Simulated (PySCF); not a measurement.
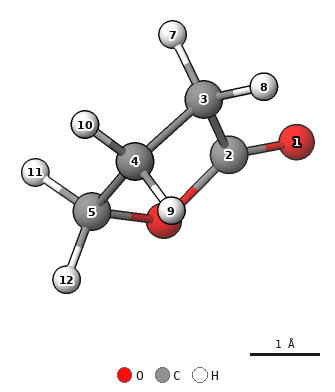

Starting structure of C₄H₆O₂. Style: ball-and-stick. Shown from a free direction.

The start comes from MMFF94s.

Theory: PySCF 2.14.0, density-fitted response routines, PBE0-D3(BJ)/def2-SVP geometry optimisation, gas phase.

```xyz
12

O     2.3902   -1.0596   -0.2500
C     1.2340   -0.6773   -0.1812
C     0.7975    0.7417    0.0248
C    -0.6396    0.5669    0.4461
C    -1.0391   -0.6918   -0.2784
O     0.1441   -1.4885   -0.3225
H     0.8814    1.2825   -0.9221
H     1.3888    1.2287    0.8034
H    -0.6864    0.4017    1.5296
H    -1.2747    1.4236    0.2064
H    -1.3663   -0.4945   -1.3048
H    -1.8299   -1.2334    0.2485
```

> What does the optimiser find from here?

The largest moves after the best rigid fit, 0.070 Å, are those of H8 and H12. By element the largest moves are H 0.070 Å, O 0.055 Å, C 0.030 Å. Among the contacts that change: O1–C2 1.220 → 1.193 Å, C4–C5 1.506 → 1.526 Å, C2–C3 1.499 → 1.518 Å, C2–O6 1.366 → 1.353 Å. Among the angles between lasting bonds that change: C4–C3–H8 111.6° → 115.9°, H7–C3–H8 110.8° → 107.3°, O1–C2–C3 125.5° → 128.7°. After 7 geometry steps the energy has fallen by 0.102 eV. Largest force component: 2.3 eV/Å at the start, 0.023 eV/Å at the end.

History of the run:

| step | E − E(0), eV | largest force component, eV/Å |
| --- | --- | --- |
| 0 | 0.0000 | 2.3035 |
| 1 | -0.0417 | 0.5704 |
| 2 | -0.0769 | 0.3445 |
| 3 | -0.0931 | 0.2782 |
| 4 | -0.0982 | 0.0740 |
| 5 | -0.1002 | 0.1001 |
| 6 | -0.1016 | 0.0586 |
| 7 | -0.1019 | 0.0225 |

Final geometry:

```xyz
12

O     2.3630   -1.1068   -0.2520
C     1.2508   -0.6807   -0.1864
C     0.7949    0.7489    0.0466
C    -0.6576    0.5851    0.4624
C    -1.0367   -0.6965   -0.2752
O     0.1579   -1.4640   -0.3346
H     0.8965    1.2880   -0.9114
H     1.4484    1.2487    0.7726
H    -0.7259    0.4287    1.5504
H    -1.3052    1.4329    0.2011
H    -1.3801   -0.4886   -1.3041
H    -1.8060   -1.2957    0.2306
```

After the run, drawn alike:

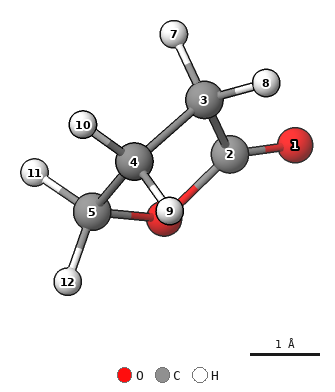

Cost: the PBE0-D3(BJ)/def2-SVP geometry optimisation behind this (12 atoms in its input) needed 25 s of wall time on one thread (processor not recorded).
